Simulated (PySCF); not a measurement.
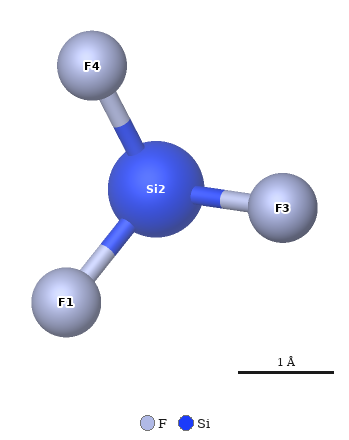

Fig. 1: The input geometry (ball-and-stick view, seen at a tilt; atoms are numbered from 1 in the order of the input). Bond lengths as drawn: F–Si 1.59 Å.

**Single-point calculation, with input and output: SiF3 (charge −1)**

The run: single-point calculation of SiF3, charge −1. Method and program: RPA (PBE)/aug-cc-pVDZ, RKS (PySCF 2.14.0).

The geometry is that of the parent species in another charge or spin state. The geometry comes from this level: GFN2-xTB.

Input file (run.py):
```python
from pyscf import gto, dft
from pyscf.gw.rpa import RPA

system = gto.M(
    atom='''
F      1.488896    -0.961833     2.114660
Si    -0.614615     0.461188     0.508072
F     -1.819334    -1.680155    -1.222369
F      0.945052     2.180801    -1.400363
''',
    unit='bohr',
    max_memory=1860,
    basis='aug-cc-pvdz',
    charge=-1,
    verbose=3,
)

myscf = dft.RKS(system)
myscf.xc = 'pbe'
myscf.conv_tol = 1e-10
myscf.grids.level = 5
myscf.kernel()
if not myscf.converged:
    myscf = myscf.newton().run(myscf.mo_coeff, myscf.mo_occ)

rpa = RPA(myscf, frozen=8)
rpa.kernel()
e_exx = myscf.to_hf().energy_tot(myscf.make_rdm1())
e_final = e_exx + rpa.e_corr
print(f'total energy: {e_final:.8f} hartree')
```

Hardware: 1 thread of Arm Neoverse V1, 24 GiB of memory available, shared host.

Launch command:
```bash
OMP_NUM_THREADS=1 python run.py
```

Output:
```
converged SCF energy = -588.817930082034
E(RPA) = -588.474318276863  E_corr = -1.05229880932032  E_hf = -587.422019467543
total energy: -588.47033711 hartree
```

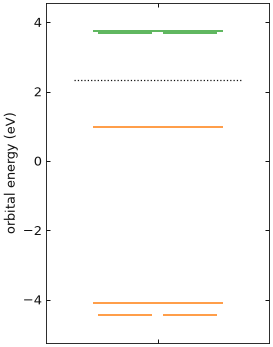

Fig. 2: Orbital energies near the frontier (SCF reference); the dotted line parts filled from empty levels, and levels within 0.02 eV of each other stand side by side. Highest filled 0.98 eV, lowest empty 3.68 eV, 2.70 eV apart.

Summary:

```csv
quantity,value
outcome,converged
total energy,−588.470337 hartree
SCF energy,−588.817930 hartree
correlation energy,−1.052299 hartree
basis functions,96
HOMO of the SCF reference,0.98 eV
LUMO of the SCF reference,3.68 eV
wall time,16 s
peak memory,0.48 GiB
```

Further notes kept with the run: dipole of an ion depends on the origin.
